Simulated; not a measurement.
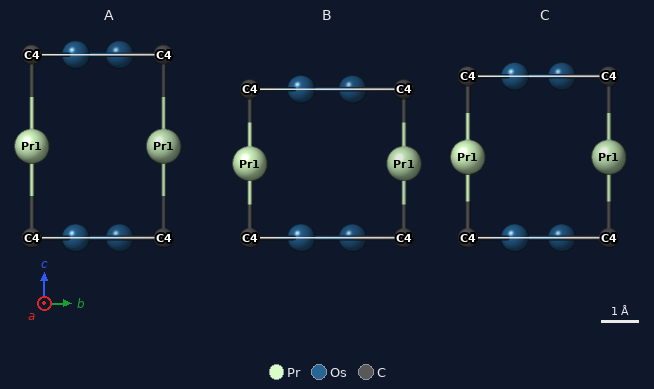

3 geometries from one relaxation of a crystal of PrOs$_{2}$C (a generated structure, set up in P6/mmm) (coarse preliminary run), in shuffled order. A ball-and-stick model of the cell of the calculation, seen along the a axis.

Computed with an electronic-structure code, DFT PBE, scalar-relativistic, plane waves, PAW; 4f electrons in the core of a trivalent norm-conserving potential. (plane-wave cutoff 660 eV; k-point mesh 6 × 6 × 4; occupations gaussian; smearing width 0.1 eV; no spin polarisation; cell and atoms relaxed; force threshold 0.04 eV/Å; at most 70 steps)

### Order the frames from highest to lowest energy.

B, C, A. They are steps 0, 2, 9, at +1510 meV per atom, +458 meV per atom relative to the last. No atom moves by more than 0.005 Å relative to the cell. Cell: a = b 4.857 → 4.152 Å (−14.5 %), c 4.053 → 4.997 Å (+23.3 %). Volume −9.9 %. Some distances before and after: C–Pr 2.027 → 2.499 Å, Os–Os 2.804 → 2.397 Å, C–Os 2.804 → 2.397 Å. The space group stays P6/mmm (No. 191). Over 7 accepted moves (9 points after the start) the energy falls by 1510 meV per atom. All forces vanish by symmetry, so only the cell relaxes. Pressure: −10.22 GPa at the start and 0.02 GPa at the end. At 2 points the geometry stayed and the basis and grid were re-selected for the new cell (energy shift of 2.7 meV per atom at most each time).

Limits of the set-up: the k-point mesh is coarse for a cell with partly filled bands.

A run of the PBE cell relaxation behind this (4 atoms in its input) took 51 s on one thread of Intel Xeon Platinum 8259CL (Skylake/Cascade Lake), with a peak memory of 0.48 GiB. The command was `dft run input.yaml --threads 1 --pin off --max-ram 2560MiB --backend cpu --events-out ev --progress --plain --runs-dir out`. The host was shared, and the program was a development build.
